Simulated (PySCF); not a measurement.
**Geometry relaxation of C₂HFO (part 2 of 4)**

The same run, continued: C₂HFO; HF/def2-SVP, RHF (PySCF 2.14.0). The geometry: force field.

Geometry of the input (Å):
```
F  -0.6359  -0.8019  1.5936
C  -0.2372  -0.3749  0.4164
C  0.2142  0.4945  -0.4103
O  0.0964  -0.7788  -0.8446
H  0.6124  1.3875  -0.7966
```

Figures and captions count atoms from 1; PySCF's output counts them from 0.

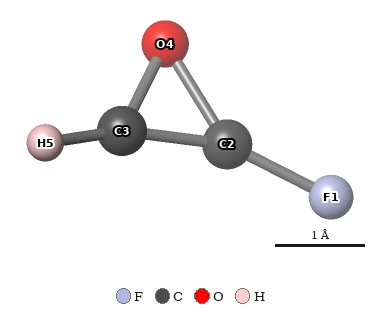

*The starting structure (ball-and-stick view, seen at a tilt; atoms are numbered from 1 in the order of the input).*

### Log, continued
```
Geometry optimization cycle 13
Cartesian coordinates (Angstrom)
 Atom        New coordinates             dX        dY        dZ
   F  -0.532083  -0.553838   1.349112    0.015228 -0.019635  0.014066
   C  -0.133308  -0.520232   0.091072   -0.036254  0.014059 -0.005131
   C   0.253120   0.758993  -0.261583   -0.011133 -0.004434 -0.012027
   O  -0.147213  -1.459444  -0.601448    0.016058  0.020599  0.005805
   H   0.609385   1.700921  -0.618653    0.016101 -0.010589 -0.002714
converged SCF energy = -250.258617885848
--------------- DFRHF_Scanner gradients ---------------
         x                y                z
0 F    -0.0014584117    -0.0013134804    -0.0004144833
1 C     0.0033206036    -0.0112798440    -0.0124014009
2 C     0.0011435441     0.0012168487     0.0047236663
3 O    -0.0017419981     0.0120300487     0.0107517963
4 H    -0.0012637379    -0.0006535730    -0.0026595783
----------------------------------------------
cycle 13: E = -250.258617886  dE = -0.00163758  norm(grad) = 0.0243647
Step   12 : Displace = 2.699e-02/3.859e-02 (rms/max) Trust = 2.532e-02 (-) Grad = 1.090e-02/1.709e-02 (rms/max) E (change) = -250.2586178858 (-1.638e-03) Quality = 0.797
Hessian Eigenvalues: 2.04089e-02 4.98982e-02 4.99846e-02 ... 5.77893e-01 8.24924e-01 9.34406e-01

Geometry optimization cycle 14
Cartesian coordinates (Angstrom)
 Atom        New coordinates             dX        dY        dZ
   F  -0.517756  -0.535495   1.358769    0.014327  0.018343  0.009657
   C  -0.152408  -0.510675   0.106174   -0.019100  0.009557  0.015102
   C   0.246933   0.737553  -0.307124   -0.006187 -0.021441 -0.045541
   O  -0.137168  -1.468524  -0.623396    0.010045 -0.009080 -0.021949
   H   0.610299   1.703542  -0.575922    0.000914  0.002621  0.042731
converged SCF energy = -250.256611755975
--------------- DFRHF_Scanner gradients ---------------
         x                y                z
0 F     0.0026493176     0.0020078450    -0.0007461533
1 C    -0.0119782481     0.0344284251     0.0400841487
2 C     0.0082203928    -0.0055478761    -0.0124602079
3 O     0.0048437587    -0.0318316239    -0.0322932433
4 H    -0.0037352210     0.0009432300     0.0054154558
----------------------------------------------
cycle 14: E = -250.256611756  dE = 0.00200613  norm(grad) = 0.0729691
Step   13 : Displace = 3.555e-02/5.255e-02 (rms/max) Trust = 3.581e-02 (+) Grad = 3.263e-02/5.418e-02 (rms/max) E (change) = -250.2566117560 (+2.006e-03) Quality = -1.192
Rejecting step - quality is lower than -1.0
Hessian Eigenvalues: 2.04089e-02 4.98982e-02 4.99846e-02 ... 5.77893e-01 8.24924e-01 9.34406e-01

Geometry optimization cycle 15
Cartesian coordinates (Angstrom)
 Atom        New coordinates             dX        dY        dZ
   F  -0.522797  -0.544383   1.354995   -0.005041 -0.008888 -0.003773
   C  -0.145759  -0.515037   0.097619    0.006649 -0.004362 -0.008555
   C   0.247683   0.750449  -0.283006    0.000750  0.012897  0.024118
   O  -0.141717  -1.468015  -0.613570   -0.004549  0.000509  0.009826
   H   0.612489   1.703386  -0.597539    0.002190 -0.000156 -0.021617
converged SCF energy = -250.258519377766
--------------- DFRHF_Scanner gradients ---------------
         x                y                z
0 F     0.0008740079     0.0005612633     0.0006080645
1 C    -0.0058028446     0.0180346276     0.0173789696
2 C     0.0051480951    -0.0011709152    -0.0029749388
3 O     0.0020298972    -0.0178330231    -0.0159664357
4 H    -0.0022491555     0.0004080474     0.0009543403
----------------------------------------------
cycle 15: E = -250.258519378  dE = -0.00190762  norm(grad) = 0.0358095
Step   14 : Displace = 1.836e-02/2.462e-02 (rms/max) Trust = 1.778e-02 (x) Grad = 1.601e-02/2.571e-02 (rms/max) E (change) = -250.2585193778 (+9.851e-05) Quality = -0.100
Hessian Eigenvalues: 4.98926e-02 4.99745e-02 4.99961e-02 ... 6.04976e-01 8.71445e-01 1.03698e+00

Geometry optimization cycle 16
Cartesian coordinates (Angstrom)
 Atom        New coordinates             dX        dY        dZ
   F  -0.519458  -0.537942   1.349474    0.003338  0.006441 -0.005522
   C  -0.141257  -0.521138   0.088432    0.004502 -0.006101 -0.009187
   C   0.241945   0.752273  -0.282066   -0.005739  0.001824  0.000940
   O  -0.145592  -1.471255  -0.605093   -0.003876 -0.003240  0.008476
   H   0.614263   1.704462  -0.592246    0.001774  0.001076  0.005292
converged SCF energy = -250.259001004213
--------------- DFRHF_Scanner gradients ---------------
         x                y                z
0 F     0.0005657611     0.0007207070    -0.0004155886
1 C    -0.0036290093     0.0015966137     0.0025742630
2 C     0.0046702214    -0.0021414726     0.0003347671
3 O     0.0009186407    -0.0008811579    -0.0021884944
4 H    -0.0025256140     0.0007053098    -0.0003049472
----------------------------------------------
cycle 16: E = -250.259001004  dE = -0.000481626  norm(grad) = 0.00795273
Step   15 : Displace = 8.829e-03/1.214e-02 (rms/max) Trust = 8.888e-03 (-) Grad = 3.557e-03/5.149e-03 (rms/max) E (change) = -250.2590010042 (-4.816e-04) Quality = 1.123
Hessian Eigenvalues: 4.98867e-02 4.99694e-02 4.99942e-02 ... 6.10012e-01 8.80336e-01 1.09456e+00

Geometry optimization cycle 17
Cartesian coordinates (Angstrom)
 Atom        New coordinates             dX        dY        dZ
   F  -0.512254  -0.536853   1.347935    0.007204  0.001089 -0.001538
   C  -0.140510  -0.522875   0.081092    0.000747 -0.001737 -0.007340
   C   0.224600   0.760296  -0.285568   -0.017345  0.008023 -0.003502
   O  -0.147895  -1.478634  -0.598528   -0.002302 -0.007379  0.006565
   H   0.625959   1.704466  -0.586432    0.011696  0.000004  0.005814
converged SCF energy = -250.259306422133
--------------- DFRHF_Scanner gradients ---------------
         x                y                z
0 F     0.0000098266    -0.0003734543     0.0005845614
1 C    -0.0039573024    -0.0017737615    -0.0044509933
2 C     0.0074070397    -0.0007992159     0.0030595393
3 O     0.0002913732     0.0015950033     0.0024758912
4 H    -0.0037509371     0.0013514284    -0.0016689986
----------------------------------------------
cycle 17: E = -250.259306422  dE = -0.000305418  norm(grad) = 0.0114631
Step   16 : Displace = 1.224e-02/1.951e-02 (rms/max) Trust = 1.257e-02 (+) Grad = 5.126e-03/8.054e-03 (rms/max) E (change) = -250.2593064221 (-3.054e-04) Quality = 1.695
Eigenvalues below 1.0000e-05 (-5.8007e+00) - returning guess
Hessian Eigenvalues: 4.50000e-02 5.00000e-02 5.00000e-02 ... 4.90171e-01 6.27757e-01 1.17684e+00

Geometry optimization cycle 18
Cartesian coordinates (Angstrom)
 Atom        New coordinates             dX        dY        dZ
   F  -0.514723  -0.532715   1.346410   -0.002469  0.004138 -0.001525
   C  -0.119990  -0.526562   0.086977    0.020520 -0.003688  0.005884
   C   0.206456   0.762344  -0.291327   -0.018143  0.002049 -0.005760
   O  -0.153332  -1.475968  -0.602820   -0.005437  0.002666 -0.004293
   H   0.631488   1.699301  -0.580739    0.005529 -0.005165  0.005693
converged SCF energy = -250.259625077747
--------------- DFRHF_Scanner gradients ---------------
         x                y                z
0 F    -0.0036225945     0.0013238841    -0.0007897652
1 C     0.0067642817    -0.0011106868     0.0005356131
2 C     0.0079310694    -0.0035500410     0.0031998380
3 O    -0.0044546944     0.0013799707    -0.0010012509
4 H    -0.0066180622     0.0019568729    -0.0019444349
----------------------------------------------
cycle 18: E = -250.259625078  dE = -0.000318656  norm(grad) = 0.0149224
Step   17 : Displace = 1.417e-02/2.166e-02 (rms/max) Trust = 1.778e-02 (+) Grad = 6.674e-03/9.260e-03 (rms/max) E (change) = -250.2596250777 (-3.187e-04) Quality = 1.114
Hessian Eigenvalues: 7.21246e-03 5.00000e-02 5.00000e-02 ... 6.27220e-01 9.30766e-01 1.20979e+00

Geometry optimization cycle 19
Cartesian coordinates (Angstrom)
 Atom        New coordinates             dX        dY        dZ
   F  -0.500473  -0.533333   1.350865    0.014250 -0.000618  0.004455
   C  -0.122824  -0.521661   0.087324   -0.002834  0.004901  0.000348
   C   0.166925   0.769773  -0.304272   -0.039532  0.007429 -0.012945
   O  -0.148269  -1.471185  -0.607278    0.005062  0.004783 -0.004458
   H   0.654542   1.682806  -0.568139    0.023054 -0.016495  0.012600
converged SCF energy = -250.261185248874
--------------- DFRHF_Scanner gradients ---------------
         x                y                z
0 F    -0.0032804034     0.0018309266    -0.0002275040
1 C     0.0039768862     0.0068900367     0.0030391010
2 C     0.0129545913    -0.0091807017     0.0040998026
3 O    -0.0038539393    -0.0022720212    -0.0049570681
4 H    -0.0097971349     0.0027317597    -0.0019543315
----------------------------------------------
cycle 19: E = -250.261185249  dE = -0.00156017  norm(grad) = 0.0225268
Step   18 : Displace = 2.441e-02/4.258e-02 (rms/max) Trust = 2.514e-02 (+) Grad = 1.007e-02/1.640e-02 (rms/max) E (change) = -250.2611852489 (-1.560e-03) Quality = 1.498
Eigenvalues below 1.0000e-05 (-7.5353e-02) - returning guess
Hessian Eigenvalues: 4.50000e-02 5.00000e-02 5.00000e-02 ... 4.86706e-01 6.19668e-01 1.19046e+00

Geometry optimization cycle 20
Cartesian coordinates (Angstrom)
 Atom        New coordinates             dX        dY        dZ
   F  -0.471185  -0.548170   1.360018    0.029288 -0.014837  0.009153
   C  -0.168130  -0.508992   0.077606   -0.045306  0.012668 -0.009719
   C   0.134571   0.784127  -0.314788   -0.032354  0.014354 -0.010515
   O  -0.131256  -1.467165  -0.601408    0.017014  0.004020  0.005870
   H   0.685900   1.666600  -0.562928    0.031358 -0.016206  0.005211
converged SCF energy = -250.26221316515
--------------- DFRHF_Scanner gradients ---------------
         x                y                z
0 F     0.0042549571    -0.0019446338     0.0022970548
1 C    -0.0230206749     0.0093191433    -0.0056488242
2 C     0.0219353871    -0.0090909704     0.0052038963
3 O     0.0063692264    -0.0024957745     0.0008106609
4 H    -0.0095388956     0.0042122354    -0.0026627878
----------------------------------------------
cycle 20: E = -250.262213165  dE = -0.00102792  norm(grad) = 0.0378158
Step   19 : Displace = 3.518e-02/4.683e-02 (rms/max) Trust = 3.555e-02 (+) Grad = 1.691e-02/2.547e-02 (rms/max) E (change) = -250.2622131651 (-1.028e-03) Quality = 0.495
Hessian Eigenvalues: 4.20931e-02 5.00000e-02 5.00000e-02 ... 6.15919e-01 6.50523e-01 1.17799e+00

Geometry optimization cycle 21
Cartesian coordinates (Angstrom)
 Atom        New coordinates             dX        dY        dZ
   F  -0.457682  -0.557219   1.360708    0.013503 -0.009048  0.000690
   C  -0.161526  -0.504069   0.078837    0.006605  0.004923  0.001231
   C   0.076880   0.808067  -0.329981   -0.057691  0.023940 -0.015193
   O  -0.127747  -1.458287  -0.598996    0.003508  0.008878  0.002413
   H   0.719975   1.637908  -0.552069    0.034074 -0.028693  0.010859
converged SCF energy = -250.266661247517
--------------- DFRHF_Scanner gradients ---------------
         x                y                z
0 F     0.0024215640    -0.0039546921     0.0012559847
1 C    -0.0203659040     0.0069755478    -0.0078398079
2 C     0.0262993604    -0.0116117757     0.0061368868
3 O     0.0035988147     0.0007496013     0.0047545882
4 H    -0.0119538351     0.0078413187    -0.0043076517
----------------------------------------------
cycle 21: E = -250.266661248  dE = -0.00444808  norm(grad) = 0.0408801
Step   20 : Displace = 3.619e-02/6.488e-02 (rms/max) Trust = 3.555e-02 (=) Grad = 1.828e-02/2.940e-02 (rms/max) E (change) = -250.2666612475 (-4.448e-03) Quality = 1.462
Eigenvalues below 1.0000e-05 (-7.9512e-02) - returning guess
Hessian Eigenvalues: 4.50000e-02 5.00000e-02 5.00000e-02 ... 4.82296e-01 6.23526e-01 1.18487e+00

Geometry optimization cycle 22
Cartesian coordinates (Angstrom)
 Atom        New coordinates             dX        dY        dZ
   F  -0.464679  -0.509133   1.339065   -0.006998  0.048086 -0.021643
   C  -0.089376  -0.521805   0.077695    0.072149 -0.017736 -0.001142
   C   0.033076   0.809001  -0.327213   -0.043804  0.000934  0.002767
   O  -0.145488  -1.466396  -0.614335   -0.017741 -0.008109 -0.015339
   H   0.716368   1.614733  -0.516711   -0.003607 -0.023175  0.035357
converged SCF energy = -250.268742852845
--------------- DFRHF_Scanner gradients ---------------
         x                y                z
0 F    -0.0078571292     0.0078729851    -0.0072170450
1 C     0.0190420447     0.0049219507     0.0066991235
2 C     0.0157435784    -0.0205160546     0.0125631141
3 O    -0.0120836591     0.0002385570    -0.0073780207
4 H    -0.0148448347     0.0074825618    -0.0046671719
----------------------------------------------
cycle 22: E = -250.268742853  dE = -0.00208161  norm(grad) = 0.0439631
Step   21 : Displace = 5.017e-02/7.334e-02 (rms/max) Trust = 5.028e-02 (+) Grad = 1.966e-02/2.875e-02 (rms/max) E (change) = -250.2687428528 (-2.082e-03) Quality = 0.470
Hessian Eigenvalues: 2.97846e-02 5.00000e-02 5.00000e-02 ... 6.19083e-01 8.57257e-01 1.19584e+00

Geometry optimization cycle 23
Cartesian coordinates (Angstrom)
 Atom        New coordinates             dX        dY        dZ
   F  -0.431385  -0.526141   1.352329    0.033295 -0.017008  0.013264
   C  -0.130252  -0.499630   0.070862   -0.040876  0.022175 -0.006833
   C  -0.019717   0.835444  -0.344267   -0.052793  0.026443 -0.017054
   O  -0.122055  -1.448496  -0.618810    0.023432  0.017900 -0.004475
   H   0.753309   1.565223  -0.501613    0.036942 -0.049510  0.015098
converged SCF energy = -250.275192754713
--------------- DFRHF_Scanner gradients ---------------
         x                y                z
0 F    -0.0030904405     0.0035405933    -0.0002542861
1 C    -0.0010338350     0.0146419158     0.0012520602
2 C     0.0213200535    -0.0207328882     0.0105582852
3 O    -0.0035146841    -0.0054101776    -0.0073252627
4 H    -0.0136810939     0.0079605567    -0.0042307967
----------------------------------------------
cycle 23: E = -250.275192755  dE = -0.0064499  norm(grad) = 0.0399847
Step   22 : Displace = 4.903e-02/6.294e-02 (rms/max) Trust = 5.028e-02 (=) Grad = 1.788e-02/3.156e-02 (rms/max) E (change) = -250.2751927547 (-6.450e-03) Quality = 1.100
Hessian Eigenvalues: 1.85811e-02 5.00000e-02 5.00000e-02 ... 6.12090e-01 8.66092e-01 1.21527e+00

Geometry optimization cycle 24
Cartesian coordinates (Angstrom)
 Atom        New coordinates             dX        dY        dZ
   F  -0.388314  -0.527441   1.352165    0.043071 -0.001300 -0.000163
   C  -0.150944  -0.473473   0.059665   -0.020691  0.026158 -0.011197
   C  -0.108523   0.880394  -0.366722   -0.088805  0.044950 -0.022455
   O  -0.097044  -1.418715  -0.627327    0.025011  0.029781 -0.008517
   H   0.794725   1.465634  -0.459280    0.041415 -0.099589  0.042333
converged SCF energy = -250.282772665189
--------------- DFRHF_Scanner gradients ---------------
         x                y                z
0 F    -0.0013268838     0.0011573530     0.0009872659
1 C    -0.0043496205     0.0164682296    -0.0016542986
2 C     0.0160252688    -0.0185691964     0.0083883769
3 O    -0.0009611350    -0.0052058933    -0.0046691773
4 H    -0.0093876295     0.0061495071    -0.0030521669
----------------------------------------------
cycle 24: E = -250.282772665  dE = -0.00757991  norm(grad) = 0.0339707
Step   23 : Displace = 7.451e-02/1.117e-01 (rms/max) Trust = 7.111e-02 (+) Grad = 1.519e-02/2.592e-02 (rms/max) E (change) = -250.2827726652 (-7.580e-03) Quality = 0.974
Hessian Eigenvalues: 4.36908e-02 4.99933e-02 5.00000e-02 ... 6.05154e-01 7.84415e-01 1.21413e+00

Geometry optimization cycle 25
Cartesian coordinates (Angstrom)
 Atom        New coordinates             dX        dY        dZ
   F  -0.337878  -0.516751   1.343452    0.050436  0.010690 -0.008713
   C  -0.165444  -0.438784   0.044473   -0.014500  0.034689 -0.015191
   C  -0.205767   0.945817  -0.392126   -0.097244  0.065423 -0.025404
   O  -0.065112  -1.371161  -0.645121    0.031933  0.047554 -0.017794
   H   0.824101   1.307279  -0.392178    0.029376 -0.158355  0.067102
converged SCF energy = -250.286339112715
--------------- DFRHF_Scanner gradients ---------------
         x                y                z
0 F    -0.0015408835    -0.0003322064     0.0000342444
1 C     0.0073016313     0.0065088012    -0.0014177726
2 C    -0.0019763934    -0.0014508761     0.0003991502
3 O    -0.0017915690    -0.0001510481    -0.0000141249
4 H    -0.0019927854    -0.0045746706     0.0009985028
----------------------------------------------
cycle 25: E = -250.286339113  dE = -0.00356645  norm(grad) = 0.0116393
Step   24 : Displace = 1.014e-01/1.674e-01 (rms/max) Trust = 1.006e-01 (+) Grad = 5.205e-03/9.884e-03 (rms/max) E (change) = -250.2863391127 (-3.566e-03) Quality = 0.607
Hessian Eigenvalues: 4.99845e-02 5.00000e-02 5.00000e-02 ... 6.04926e-01 7.81913e-01 1.21378e+00

Geometry optimization cycle 26
Cartesian coordinates (Angstrom)
 Atom        New coordinates             dX        dY        dZ
   F  -0.343960  -0.525509   1.347419   -0.006082 -0.008758  0.003967
   C  -0.174178  -0.452838   0.048547   -0.008733 -0.014054  0.004074
   C  -0.186700   0.938061  -0.390443    0.019067 -0.007755  0.001683
   O  -0.072506  -1.387638  -0.635396   -0.007394 -0.016477  0.009726
   H   0.827244   1.354323  -0.411628    0.003143  0.047044 -0.019450
converged SCF energy = -250.286528895147
--------------- DFRHF_Scanner gradients ---------------
         x                y                z
0 F     0.0006062406    -0.0006866950    -0.0002577318
1 C    -0.0032425266    -0.0028776982    -0.0016113629
2 C     0.0007645563    -0.0005105978     0.0004472027
3 O     0.0006551019     0.0017764068     0.0022432786
4 H     0.0012166278     0.0022985842    -0.0008213866
----------------------------------------------
cycle 26: E = -250.286528895  dE = -0.000189782  norm(grad) = 0.00627677
Step   25 : Displace = 2.748e-02/4.959e-02 (rms/max) Trust = 1.006e-01 (=) Grad = 2.807e-03/4.625e-03 (rms/max) E (change) = -250.2865288951 (-1.898e-04) Quality = 0.489
Hessian Eigenvalues: 4.99476e-02 5.00000e-02 5.00000e-02 ... 6.07734e-01 8.03729e-01 1.20878e+00
```

Timing: the PySCF run behind this (5 atoms in its input) needed 19 s of wall time on one thread of Arm Neoverse V2. The host was shared with other jobs, which can slow a run.
